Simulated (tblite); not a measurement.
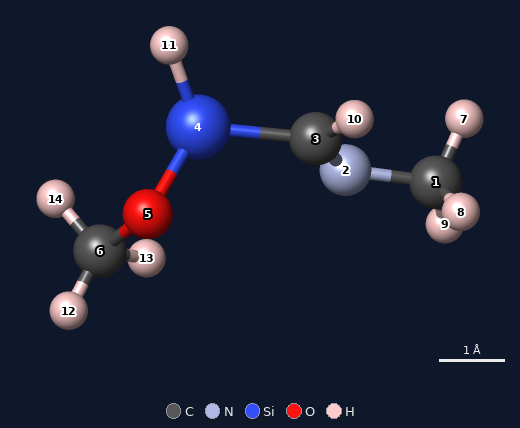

Fig. 1: The starting structure (ball-and-stick view, seen at a tilt; atoms are numbered from 1 in the order of the input). Bond lengths as drawn: C–H 1.07 to 1.12 Å, C–N 1.28 to 1.44 Å, C–O 1.42 Å, C–Si 1.84 Å, H–Si 1.43 Å and O–Si 1.72 Å.

Geometry relaxation, with input and output: C3H8NOSi (part 1 of 2)

System: C3H8NOSi, multiplicity 2.
Method: GFN2-xTB geometry optimisation, gas phase (tblite 0.8.0).

It belongs to a series of runs on one base structure; here: H removed from Si.

### The input
```
{"job": {"kind": "relax", "xc": "GFN2-xTB", "basis": "xTB"}, "charge": 0, "multiplicity": 2}
C      2.677100    -0.752500    -0.372700
N      1.368000    -0.160800    -0.413500
C      0.864300     0.433900     0.606800
Si    -0.823600     1.142700     0.390300
O     -2.084400     0.068600     0.840700
C     -2.748800    -0.256200    -0.372700
H      3.411800     0.068100    -0.407100
H      2.733800    -1.318300     0.588700
H      2.787900    -1.411500    -1.248900
H      1.364800     0.541400     1.550800
H     -0.977200     2.489600     0.857900
H     -3.527300    -1.006400    -0.229800
H     -1.942300    -0.567400    -1.054700
H     -3.104900     0.728400    -0.758000
```

The first line tells a small driver script what to run in tblite; the rest is the geometry in Å.

Machine: 1 CPU thread, shared host.

Launched with:
```bash
OMP_NUM_THREADS=1 python <driver script> task.json out
```

### Output
```
step      E/eV     max force
  0    -520.42528    1.933
  1    -520.55652    1.420
  2    -520.65644    1.217
  3    -520.73670    1.313
  4    -520.85805    0.771
  5    -520.92013    0.836
  6    -521.00780    0.618
  7    -521.06870    0.693
  8    -521.12593    0.536
  9    -521.15472    0.400
 10    -521.17268    0.400
 11    -521.19416    0.416
 12    -521.22248    0.532
 13    -521.25126    0.466
 14    -521.27225    0.360
 15    -521.28851    0.341
 16    -521.30719    0.491
 17    -521.32910    0.474
 18    -521.34916    0.484
 19    -521.36437    0.424
 20    -521.38186    0.391
 21    -521.39782    0.433
 22    -521.41943    0.349
 23    -521.43319    0.247
 24    -521.44339    0.247
 25    -521.45198    0.318
 26    -521.46196    0.316
 27    -521.47140    0.470
 28    -521.47491    0.378
 29    -521.48317    0.244
 30    -521.48694    0.165
 31    -521.49194    0.147
 32    -521.49668    0.207
 33    -521.50246    0.273
 34    -521.50646    0.260
 35    -521.51061    0.192
 36    -521.51449    0.166
 37    -521.51860    0.212
 38    -521.52194    0.171
 39    -521.52390    0.088
 40    -521.52529    0.099
 41    -521.52679    0.110
 42    -521.52850    0.138
 43    -521.53029    0.128
 44    -521.53213    0.099
 45    -521.53429    0.107
 46    -521.53697    0.126
 47    -521.53974    0.169
 48    -521.54195    0.164
 49    -521.54383    0.144
 50    -521.54615    0.138
 51    -521.54955    0.173
 52    -521.55429    0.218
 53    -521.56011    0.208
 54    -521.56678    0.176
 55    -521.57436    0.219
 56    -521.58402    0.270
 57    -521.59256    0.266
 58    -521.60131    0.246
 59    -521.57800    0.576
 60    -521.61037    0.134
 61    -521.61294    0.114
 62    -521.61826    0.144
 63    -521.61994    0.167
 64    -521.62331    0.159
 65    -521.62637    0.117
 66    -521.62948    0.111
 67    -521.63138    0.124
 68    -521.63252    0.112
 69    -521.63338    0.072
 70    -521.63407    0.077
 71    -521.63468    0.050
 72    -521.63506    0.036
 73    -521.63532    0.036
 74    -521.63549    0.026
 75    -521.63563    0.028
 76    -521.63577    0.028
 77    -521.63594    0.036
 78    -521.63616    0.043
 79    -521.63646    0.046
 80    -521.63683    0.052
 81    -521.63727    0.069
 82    -521.63789    0.078
 83    -521.63891    0.089
 84    -521.64008    0.076
 85    -521.64078    0.077
 86    -521.64123    0.027
 87    -521.64142    0.024
 88    -521.64152    0.018
 89    -521.64156    0.016
 90    -521.64162    0.018
 91    -521.64170    0.021
 92    -521.64185    0.030
 93    -521.64209    0.042
 94    -521.64245    0.052
 95    -521.64291    0.052
 96    -521.64334    0.046
 97    -521.64374    0.055
 98    -521.64421    0.047
 99    -521.64451    0.046
100    -521.64469    0.037
101    -521.64477    0.026
102    -521.64484    0.019
103    -521.64491    0.018
104    -521.64501    0.021
105    -521.64509    0.020
106    -521.64516    0.019
107    -521.64524    0.022
108    -521.64535    0.029
109    -521.64550    0.035
110    -521.64568    0.030
111    -521.64582    0.026
112    -521.64592    0.024
113    -521.64600    0.020
114    -521.64606    0.013
115    -521.64608    0.008
```

### Trajectory as extended XYZ (Å, eV, eV/Å), 16 of the 116 frames kept, from step=0 to step=115
```
14
Properties=species:S:1:pos:R:3:forces:R:3 step=0 energy=-520.42528
C     2.6771   -0.7525   -0.3727   -0.4240  -0.0490   0.6660
N     1.3680   -0.1608   -0.4135   -0.4800   0.5040   0.5390
C     0.8643    0.4339    0.6068    0.3040  -1.1080  -1.5540
Si   -0.8236    1.1427    0.3903   -0.8140  -0.4390   0.7720
O    -2.0844    0.0686    0.8407    1.1230   0.9970  -0.6790
C    -2.7488   -0.2562   -0.3727    0.5440   0.9360  -0.2400
H     3.4118    0.0681   -0.4071    0.0020  -0.4810   0.0650
H     2.7338   -1.3183    0.5887    0.6050   0.1970  -0.6690
H     2.7879   -1.4115   -1.2489    0.0230   0.2620   0.4510
H     1.3648    0.5414    1.5508    0.6490   0.1220   0.5360
H    -0.9772    2.4896    0.8579   -0.3650   0.3220   0.3880
H    -3.5273   -1.0064   -0.2298    0.1590   0.2360   0.0570
H    -1.9423   -0.5674   -1.0547   -0.7730  -0.5050  -0.2280
H    -3.1049    0.7284   -0.7580   -0.5530  -0.9930  -0.1040
14
Properties=species:S:1:pos:R:3:forces:R:3 step=8 energy=-521.12593
C     2.6727   -0.7688   -0.3454    0.0570  -0.0460  -0.0610
N     1.3376   -0.2315   -0.4158    0.2140  -0.2860  -0.0650
C     0.8771    0.3831    0.6176    0.1120   0.3550  -0.0090
Si   -0.7273    1.2709    0.6372   -0.3590  -0.2790  -0.0350
O    -1.9864    0.2335    0.6238   -0.0630   0.2270  -0.4810
C    -2.7567   -0.2267   -0.4650   -0.1280  -0.1150   0.2470
H     3.4411    0.0254   -0.3814   -0.3210  -0.0930  -0.1300
H     2.8828   -1.3337    0.5762   -0.1870   0.0120  -0.1030
H     2.7990   -1.4252   -1.2129    0.0800   0.0900   0.1710
H     1.5273    0.5422    1.4762    0.3490   0.2360   0.3320
H    -1.1528    2.6012    1.0625    0.0930  -0.3220   0.1210
H    -3.4715   -0.9601   -0.0714    0.1400   0.1020  -0.0590
H    -2.1244   -0.7137   -1.2186   -0.1160   0.2180   0.1530
H    -3.3194    0.6029   -0.9052    0.1290  -0.1000  -0.0830
14
Properties=species:S:1:pos:R:3:forces:R:3 step=15 energy=-521.28851
C     2.6520   -0.8020   -0.3370    0.1870  -0.0130  -0.0280
N     1.3083   -0.2953   -0.3390    0.2160  -0.1470   0.0090
C     0.9986    0.4935    0.6494   -0.1500  -0.1200   0.0010
Si   -0.6668    1.2074    0.7368   -0.2620  -0.0820   0.0610
O    -2.0164    0.3913    0.4450   -0.1610   0.0200  -0.0370
C    -2.8123   -0.2193   -0.5211    0.0330  -0.0430  -0.0570
H     3.3645    0.0273   -0.4237    0.0780   0.0130   0.1490
H     2.8843   -1.3662    0.5753    0.0140   0.0870   0.0260
H     2.8402   -1.4568   -1.1874   -0.3280  -0.0440  -0.0830
H     1.7099    0.7107    1.4577    0.1230   0.2350  -0.1730
H    -1.1671    2.4648    1.2323    0.1550   0.0730   0.1360
H    -3.4493   -0.9431   -0.0034   -0.0230   0.0710  -0.1160
H    -2.2186   -0.7377   -1.2724    0.1690  -0.0650   0.0140
H    -3.4279    0.5251   -1.0347   -0.0500   0.0140   0.0970
14
Properties=species:S:1:pos:R:3:forces:R:3 step=23 energy=-521.43319
C     2.6605   -0.8211   -0.3114    0.0570  -0.1130  -0.0290
N     1.2993   -0.3910   -0.2271    0.1020   0.0450   0.1620
C     1.0207    0.5379    0.6404   -0.1170   0.0720  -0.1510
Si   -0.6966    1.0831    0.8672   -0.0690   0.0230   0.0810
O    -2.1138    0.5510    0.3329   -0.0870   0.0690   0.1490
C    -2.8417   -0.2164   -0.5729    0.1230   0.1040  -0.0290
H     3.3892   -0.0053   -0.4092   -0.1270   0.1080  -0.0200
H     2.9529   -1.3888    0.5783   -0.0280  -0.0970   0.0420
H     2.7332   -1.4687   -1.1785    0.1430  -0.1410  -0.1440
H     1.8124    0.9977    1.2578   -0.1750  -0.0150  -0.0760
H    -1.0587    2.3533    1.4520   -0.0370  -0.0520   0.0170
H    -3.4592   -0.9468   -0.0439    0.0880   0.0320   0.1160
H    -2.2013   -0.7383   -1.2769    0.2160  -0.0970  -0.0570
H    -3.4975    0.4529   -1.1307   -0.0880   0.0620  -0.0620
14
Properties=species:S:1:pos:R:3:forces:R:3 step=31 energy=-521.49194
C     2.6644   -0.8490   -0.3040   -0.0300   0.0000  -0.0490
N     1.2884   -0.4578   -0.1898    0.0410  -0.0600  -0.0190
C     0.9757    0.5477    0.5652   -0.0720   0.0080   0.1080
Si   -0.7383    1.0402    0.9373    0.0590   0.0840   0.0070
O    -2.1758    0.6196    0.3575   -0.0590   0.1090  -0.0100
C    -2.8103   -0.1933   -0.5772    0.0590  -0.0150   0.0540
H     3.3594   -0.0040   -0.4055   -0.0770   0.0350   0.0780
H     2.9827   -1.4384    0.5645   -0.0690   0.0470   0.0280
H     2.7573   -1.4853   -1.1837   -0.0020  -0.0110  -0.0580
H     1.7322    1.1048    1.1435    0.0810  -0.0560  -0.1090
H    -1.0442    2.3256    1.5304   -0.0220  -0.0950  -0.0260
H    -3.4072   -0.9380   -0.0490   -0.0310  -0.0820   0.0310
H    -2.1076   -0.7014   -1.2346    0.1350   0.0000   0.0010
H    -3.4774    0.4289   -1.1767   -0.0130   0.0380  -0.0380
14
Properties=species:S:1:pos:R:3:forces:R:3 step=38 energy=-521.52194
C     2.6355   -0.8617   -0.3066   -0.0520   0.0210   0.0450
N     1.2485   -0.5266   -0.1754   -0.1520  -0.0640  -0.0460
C     0.9386    0.5128    0.5373   -0.0150   0.0380  -0.0830
Si   -0.7531    1.0455    0.9580    0.0360   0.0120  -0.0340
O    -2.2147    0.7079    0.3637    0.0330  -0.0530  -0.0180
C    -2.7634   -0.1769   -0.5631    0.0280  -0.0010  -0.0250
H     3.2887    0.0166   -0.3608    0.0380   0.0960  -0.0070
H     2.9577   -1.4491    0.5586   -0.0010  -0.0940   0.0260
H     2.7754   -1.4701   -1.2003   -0.0720   0.0180  -0.0100
H     1.7336    1.1127    1.0040    0.0300   0.0430   0.0910
H    -1.0787    2.3002    1.5886    0.0440   0.0280   0.0440
H    -3.3405   -0.9472   -0.0460    0.0200   0.0030   0.0450
H    -1.9935   -0.6543   -1.1668    0.0520  -0.0270  -0.0250
H    -3.4349    0.3896   -1.2136    0.0120  -0.0210  -0.0010
14
Properties=species:S:1:pos:R:3:forces:R:3 step=46 energy=-521.53697
C     2.5867   -0.8645   -0.3012   -0.0340  -0.0140  -0.0200
N     1.2000   -0.5399   -0.1746   -0.1100   0.0060  -0.0130
C     0.9213    0.5270    0.5110   -0.0440   0.0150   0.0950
Si   -0.7476    1.0926    0.9413   -0.0660  -0.0010  -0.0130
O    -2.2038    0.7315    0.3492    0.0320  -0.0370   0.0010
C    -2.7117   -0.1936   -0.5655    0.0000   0.0680   0.0120
H     3.2213    0.0295   -0.3154    0.1210   0.0180  -0.0300
H     2.9116   -1.4841    0.5407   -0.0320  -0.0800   0.0180
H     2.7248   -1.4345   -1.2162    0.0540  -0.0440  -0.0960
H     1.7362    1.1041    0.9714    0.0360   0.0890   0.0400
H    -1.0536    2.3075    1.6487   -0.0300   0.0560   0.0140
H    -3.2785   -0.9607   -0.0292    0.0830   0.0040  -0.0300
H    -1.9160   -0.6588   -1.1490   -0.0370  -0.0230   0.0410
H    -3.3914    0.3435   -1.2333    0.0280  -0.0590  -0.0190
14
Properties=species:S:1:pos:R:3:forces:R:3 step=54 energy=-521.56678
C     2.4610   -0.8731   -0.3321    0.0380  -0.0940   0.0090
N     1.0959   -0.4759   -0.1702    0.0400   0.1520  -0.0020
C     0.8862    0.5730    0.5748    0.0620   0.0020  -0.1410
Si   -0.7536    1.2681    0.8809   -0.0360  -0.0300  -0.0340
O    -2.1806    0.7555    0.3328    0.0460   0.0140   0.0360
C    -2.5737   -0.2475   -0.5622   -0.0040   0.0630   0.0530
H     3.1778   -0.0385   -0.2475   -0.0890  -0.0960   0.1170
H     2.6899   -1.6193    0.4396    0.1350   0.0240  -0.0850
H     2.6001   -1.3440   -1.3067   -0.1240  -0.0230  -0.0030
H     1.7343    1.1273    0.9976    0.0690   0.0210   0.0660
H    -1.0519    2.3872    1.7345   -0.1400  -0.0330  -0.0330
H    -3.0967   -1.0258   -0.0009   -0.0140  -0.0010  -0.0380
H    -1.7259   -0.6976   -1.0847   -0.0460   0.1270   0.0720
H    -3.2635    0.2102   -1.2780    0.0620  -0.1250  -0.0180
```

Timing: the GFN2-xTB geometry optimisation behind this (14 atoms in its input) took 0.53 s of wall time on one thread of Arm Neoverse V2, with a peak memory of 0.18 GiB. The machine was shared, so the time is rough.
